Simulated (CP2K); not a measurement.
# A workflow on C3H10Si (trimethylsilane)

Wanted: a geometry optimisation (GFN1-xTB), then molecular dynamics (GFN1-xTB) of C3H10Si (trimethylsilane). 

The results are computed with CP2K 2026.2.

2 further runs of the same task are left out: 1 that didn't finish, 1 set aside as unsound or not needed.

### Step 1. Starting point

C3H10Si: 14 atoms, total charge 0, spin state singlet. As SMILES, `C[SiH](C)C`. The shape is that of a PBE0-D4/def2-TZVP optimisation. The run starts from this shape.

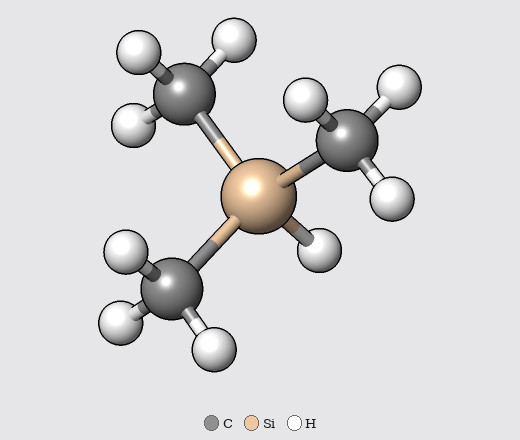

The structure, seen from a chosen angle (carbon grey, silicon light orange, hydrogen white).

### Step 2. A geometry optimisation at GFN1-xTB (run 1)

File molecule.xyz:

```xyz
14

C     -0.956800     1.082600    -1.038400
Si    -0.338800    -0.014600     0.348900
C      1.239400     0.684100     1.077800
C     -0.051300    -1.756700    -0.277600
H     -1.888100     0.697200    -1.460900
H     -1.145900     2.098700    -0.683100
H     -0.221600     1.141300    -1.845900
H     -1.379500    -0.059300     1.420400
H      2.029000     0.733500     0.322800
H      1.601800     0.063500     1.901200
H      1.081800     1.694100     1.464300
H     -0.968800    -2.184000    -0.689800
H      0.706900    -1.767300    -1.065700
H      0.291900    -2.413100     0.526000
```

File gas.inp:

```
&GLOBAL
    PROJECT gas
    RUN_TYPE GEO_OPT
    PRINT_LEVEL LOW
&END GLOBAL

&FORCE_EVAL
    METHOD QUICKSTEP
    &DFT
        CHARGE 0
        MULTIPLICITY 1
        &QS
            METHOD XTB
            EPS_DEFAULT 1.0E-10
            &XTB
                GFN_TYPE 1
                CHECK_ATOMIC_CHARGES F
            &END XTB
        &END QS
        &POISSON
            PERIODIC NONE
            POISSON_SOLVER ANALYTIC
        &END POISSON
        &SCF
            SCF_GUESS ATOMIC
            EPS_SCF 1.0E-07
            MAX_SCF 100
            ADDED_MOS 4
            &DIAGONALIZATION
                ALGORITHM STANDARD
            &END DIAGONALIZATION
            &MIXING
                METHOD BROYDEN_MIXING
                ALPHA 0.2
                NBUFFER 8
            &END MIXING
            &SMEAR ON
                METHOD FERMI_DIRAC
                ELECTRONIC_TEMPERATURE [K] 300
            &END SMEAR
        &END SCF
        &PRINT
            &MOMENTS
                PERIODIC F
                REFERENCE COM
                MAX_MOMENT 1
            &END MOMENTS
            &MULLIKEN OFF
            &END MULLIKEN
            &HIRSHFELD OFF
            &END HIRSHFELD
        &END PRINT
    &END DFT
    &SUBSYS
        &CELL
            ABC [angstrom] 13.9 14.5 13.7
            PERIODIC NONE
        &END CELL
        &TOPOLOGY
            COORD_FILE_NAME molecule.xyz
            COORD_FILE_FORMAT XYZ
            &CENTER_COORDINATES
            &END CENTER_COORDINATES
        &END TOPOLOGY
    &END SUBSYS
&END FORCE_EVAL

&MOTION
    &GEO_OPT
        OPTIMIZER BFGS
        MAX_ITER 100
        MAX_FORCE 4.5E-04
        RMS_FORCE 3.0E-04
    &END GEO_OPT
    &PRINT
        &TRAJECTORY
            &EACH
                GEO_OPT 1
            &END EACH
        &END TRAJECTORY
        &FORCES ON
            &EACH
                GEO_OPT 1
            &END EACH
        &END FORCES
        &RESTART OFF
        &END RESTART
        &RESTART_HISTORY OFF
        &END RESTART_HISTORY
    &END PRINT
&END MOTION
```

On the command line:

```console
$ OMP_NUM_THREADS=1 cp2k.psmp -i gas.inp -o gas.out
```

What it wrote:

```text
CP2K| version string:                                       CP2K version 2026.2
[...]
 GLOBAL| Method name                                                        CP2K
[...]
 GLOBAL| Run type                                                        GEO_OPT
[...]
                             - Atoms:                                         14
[...]
                             - Spherical basis functions:                     41
[...]
 Number of electrons:                                                         26
[...]
     1 NoMix/Diag. 0.20E+00    0.0     0.15388796       -13.5834577543 -1.36E+01
[...]
  *** SCF run converged in    35 steps ***
[...]
 ENERGY| Total FORCE_EVAL ( QS ) energy [hartree]            -13.588446263800822
[...]
 OPT| Step number                                                              0
[...]
 OPT| Total energy [hartree]                                      -13.5884462638
[...]
 OPT| Step number                                                              9
[...]
 OPT| Total energy [hartree]                                      -13.5915743308
[...]
 OPT| Step number                                                             10
[...]
 OPT| Total energy [hartree]                                      -13.5915745644
[...]
 ***                    GEOMETRY OPTIMIZATION COMPLETED                      ***
[...]
    13 Broy./Diag. 0.20E+00    0.0     0.00000010       -13.5915745636  2.54E-08
  *** SCF run converged in    13 steps ***
[...]
  Fermi energy:                                                -0.19364801588399
[...]
 TB_DIPOLE| Moment [Debye]          0.22706457       0.00975431      -0.23379502
 TB_DIPOLE| Derivative [a.u.]       0.00000000       0.00000000       0.00000000
 ENERGY| Total FORCE_EVAL ( QS ) energy [hartree]            -13.591574563623640
[...]
```

It took 0.94 s on 1 thread of Arm Neoverse V1, shared host.

Step by step:

```
step  energy from the first frame kept (eV)  largest force (eV/Å)
   1                                 0.0000                0.3799
   2                                -0.0206                0.1697
   3                                -0.0254                0.1109
   4                                -0.0260                0.0366
   5                                -0.0262                0.0158
   6                                -0.0264                0.0413
   7                                -0.0267                0.0593
   8                                -0.0269                0.0422
   9                                -0.0270                0.0129
  10                                -0.0270                0.0014
  11                                -0.0270                0.0014
```

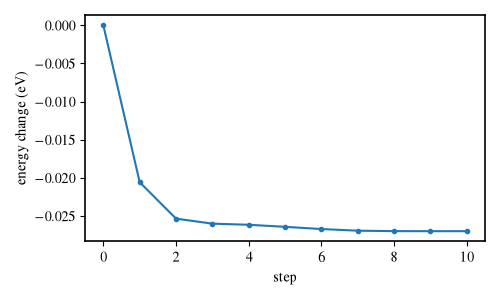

Energy along the run.

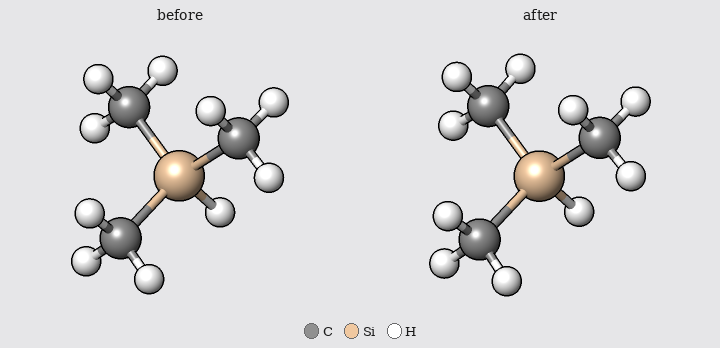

Before and after, at one scale.

After the run. Bond lengths: C1–Si2 1.907 Å, Si2–C3 1.907 Å, Si2–C4 1.907 Å, C1–H5 1.096 Å, C1–H6 1.096 Å, C1–H7 1.097 Å, Si2–H8 1.457 Å, C3–H9 1.097 Å, C3–H10 1.096 Å, C3–H11 1.096 Å, C4–H12 1.096 Å, C4–H13 1.097 Å, C4–H14 1.096 Å. Some angles: C1–Si2–C3 110.2°, C1–Si2–C4 110.2°, C3–Si2–C4 110.2°, C1–Si2–H8 108.7°, C3–Si2–H8 108.7°, C4–Si2–H8 108.7°, Si2–C1–H5 112.9°, Si2–C1–H6 112.9°, Si2–C1–H7 112.8°, Si2–C3–H9 112.8°.

### Step 3. Molecular dynamics at GFN1-xTB (NVE dynamics) (run 2)

File job.py:

```python
import numpy as np
from ase import Atoms
from ase.calculators.cp2k import CP2K
from ase import units
from ase.md.verlet import VelocityVerlet
from ase.md.velocitydistribution import MaxwellBoltzmannDistribution, Stationary, ZeroRotation

atoms = Atoms(['C', 'Si', 'C', 'C', 'H', 'H', 'H', 'H', 'H', 'H', 'H', 'H', 'H', 'H'],
              positions=[(5.900040, 8.507860, 5.773058),
                         (6.524946, 7.391956, 7.187472),
                         (8.133413, 8.102564, 7.925161),
                         (6.820877, 5.620453, 6.546760),
                         (4.965877, 8.147315, 5.326914),
                         (5.701024, 9.535855, 6.097581),
                         (6.615973, 8.587973, 4.945776),
                         (5.510198, 7.348321, 8.232298),
                         (8.946831, 8.165476, 7.191835),
                         (8.523713, 7.501420, 8.754612),
                         (8.008542, 9.116866, 8.321766),
                         (5.917880, 5.163214, 6.125780),
                         (7.577407, 5.575253, 5.753667),
                         (7.166976, 4.936273, 7.330220)])
atoms.set_cell([14.0, 14.6, 13.8])
atoms.center()
cp2k_input = """
&FORCE_EVAL
  METHOD QS
  &DFT
    ! Quickstep
    &QS
      METHOD XTB
      EPS_DEFAULT 1.0E-10
      &XTB
        GFN_TYPE 1
        CHECK_ATOMIC_CHARGES F
      &END XTB
    &END QS
    ! cluster boundary conditions
    &POISSON
      PERIODIC NONE
      POISSON_SOLVER ANALYTIC
    &END POISSON
    ! SCF settings
    &SCF
      SCF_GUESS ATOMIC
      EPS_SCF 1.0E-07
      MAX_SCF 100
      ADDED_MOS 4
      &DIAGONALIZATION
        ALGORITHM STANDARD
      &END DIAGONALIZATION
      &MIXING
        METHOD BROYDEN_MIXING
        ALPHA 0.2
        NBUFFER 8
      &END MIXING
      &SMEAR ON
        METHOD FERMI_DIRAC
        ELECTRONIC_TEMPERATURE [K] 300
      &END SMEAR
    &END SCF
    ! extra output
    &PRINT
      &MOMENTS
        PERIODIC F
        REFERENCE COM
        MAX_MOMENT 1
      &END MOMENTS
      &MULLIKEN OFF
      &END MULLIKEN
      &HIRSHFELD OFF
      &END HIRSHFELD
    &END PRINT
  &END DFT
  &SUBSYS
  &END SUBSYS
&END FORCE_EVAL
"""
calculator = CP2K(command="cp2k.psmp -s", label="mol", inp=cp2k_input, basis_set=None, basis_set_file=None, potential_file=None, pseudo_potential=None, xc=None, cutoff=None, max_scf=None, charge=None, uks=False,
            force_eval_method=None, print_level="LOW", poisson_solver=None, stress_tensor=False)
atoms.calc = calculator
MaxwellBoltzmannDistribution(atoms, temperature_K=800, rng=np.random.default_rng(1237))
Stationary(atoms)
ZeroRotation(atoms)
dyn = VelocityVerlet(atoms, timestep=1 * units.fs, trajectory="md.traj")
def report():
    print(f"{dyn.nsteps:4d} {atoms.get_potential_energy():16.6f} {atoms.get_kinetic_energy():10.6f} {atoms.get_temperature():8.1f}")
dyn.attach(report)
print("step   Epot/eV   Ekin/eV   T/K")
dyn.run(80)
```

On the command line:

```console
$ OMP_NUM_THREADS=1 python job.py
```

What it wrote (excerpt; [...] marks lines left out):

```text
job.py:82: DeprecationWarning: Use thermalize_momenta
  MaxwellBoltzmannDistribution(atoms, temperature_K=800, rng=np.random.default_rng(1237))
step   Epot/eV   Ekin/eV   T/K
   0      -369.845553   1.404981    776.4
   1      -369.683652   1.254301    693.1
   2      -369.340149   0.926976    512.2
   3      -369.057163   0.652595    360.6
   4      -368.969134   0.562275    310.7
   5      -369.044142   0.628160    347.1
   6      -369.142175   0.716148    395.7
   7      -369.118496   0.690801    381.7
   8      -368.976532   0.565299    312.4
   9      -368.966329   0.566315    312.9
  10      -369.225075   0.802150    443.3
  11      -369.442551   1.003508    554.5
  12      -369.369540   0.939669    519.3
  13      -369.114128   0.699765    386.7
  14      -368.902337   0.495560    273.8
  15      -368.854724   0.446437    246.7
  16      -368.952227   0.537464    297.0
  17      -369.093474   0.669864    370.2
  18      -369.147794   0.718064    396.8
  19      -369.051160   0.630593    348.5
  20      -368.977411   0.578646    319.8
  21      -369.220854   0.808988    447.0
  22      -369.594318   1.152284    636.7
  23      -369.666285   1.226778    677.9
  24      -369.425867   1.004453    555.1
  25      -369.123638   0.714460    394.8
  26      -368.950047   0.543664    300.4
[... 41 lines of this table left out ...]
  68      -369.381380   0.942930    521.1
  69      -369.387411   0.956044    528.3
  70      -369.206143   0.787748    435.3
  71      -369.018465   0.607792    335.9
  72      -368.942177   0.533124    294.6
  73      -368.999201   0.585390    323.5
  74      -369.122815   0.702042    387.9
  75      -369.212602   0.785706    434.2
  76      -369.184237   0.753039    416.1
  77      -369.019485   0.602205    332.8
  78      -368.950113   0.545766    301.6
  79      -369.123357   0.693931    383.5
  80      -369.214368   0.781491    431.8
```

mol.out:

```text
CP2K| version string:                                       CP2K version 2026.2
 CP2K| Input file name                                                   mol.inp

[... 126 lines left out ...]
  Core Hamiltonian energy:                                    -13.77403392092068
[... 15 lines left out ...]
 TB_DIPOLE| Derivative [a.u.]       0.00000000       0.00000000       0.00000000
[... 64 lines left out ...]
 TB_DIPOLE| Ref. Point [Bohr]      12.89883544      14.11048786      13.17606435
[... 52 lines left out ...]
  Total energy:                                               -13.57300133391471
[... 62 lines left out ...]
  Dispersion energy:                                           -0.00441053742206
[... 53 lines left out ...]
  Repulsive potential energy:                                   0.15951871158475
[... 29 lines left out ...]
  Step     Update method      Time    Convergence         Total energy    Change
[... 25 lines left out ...]
  *** SCF run converged in    23 steps ***

  Core Hamiltonian energy:                                    -13.71944200749578
  Repulsive potential energy:                                   0.15885340458576
  Electronic energy:                                            0.00303954411977
  DFTB3 3rd order energy:                                      -0.00018446045947
  Dispersion energy:                                           -0.00438973905207
  Correction for halogen bonding:                               0.00000000000000
  Electronic entropic energy:                                  -0.00000000000000
  Fermi energy:                                                -0.19968705731730

  Total energy:                                               -13.56212325830179
  Total energy (extrapolated to T->0):
```

Run time: 6 s. Hardware: 1 thread of Arm Neoverse V1, shared host.

Step by step:

```
step  potential energy change (eV)  largest force (eV/Å)  temperature (K)
   0                        0.0000                0.0014              776
   4                        0.8764                3.6108              311
   8                        0.8690                3.1704              312
  12                        0.4760                2.7175              519
  16                        0.8933                2.8900              297
  20                        0.8681                4.8294              320
  24                        0.4197                2.0462              555
  28                        0.7783                2.7913              358
  32                        1.0384                4.6765              225
  36                        0.9020                3.5480              294
  40                        0.7431                2.9468              374
  44                        0.7813                5.2078              361
  48                        0.8006                3.0278              350
  52                        0.7112                1.9081              390
  56                        0.8072                4.2259              337
  60                        1.0286                3.3417              226
  64                        0.5768                2.6065              463
  68                        0.4642                2.9707              521
  72                        0.9034                3.3085              295
  76                        0.6613                4.0622              416
  80                        0.6312                1.8476              432
```

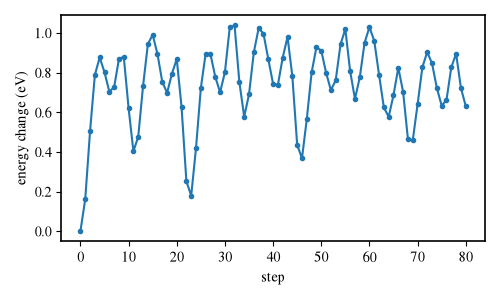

Energy along the run.

### Step 4. Results

| quantity | value |
| --- | --- |
| run 1, GFN1-xTB: total energy at the end | -13.59157 Eh |
| run 1, GFN1-xTB: dipole moment (from atomic charges alone) | 0.33 D |
| run 1, GFN1-xTB: dispersion energy | -11.68 kJ/mol |
| run 2, GFN1-xTB: potential energy of the last frame | -13.56838 Eh |

The dipole (run 1, GFN1-xTB) comes from point charges on the atoms alone, without atomic dipoles, so it is partial. The optimisation (run 1, GFN1-xTB) took 10 steps and changed the energy by -0.085 eV. The run spans only 80 fs, so it is not equilibrated: the temperature averages 370 K over its second half, against 776 K at the start, as kinetic energy flows into the vibrations of a start near a minimum.
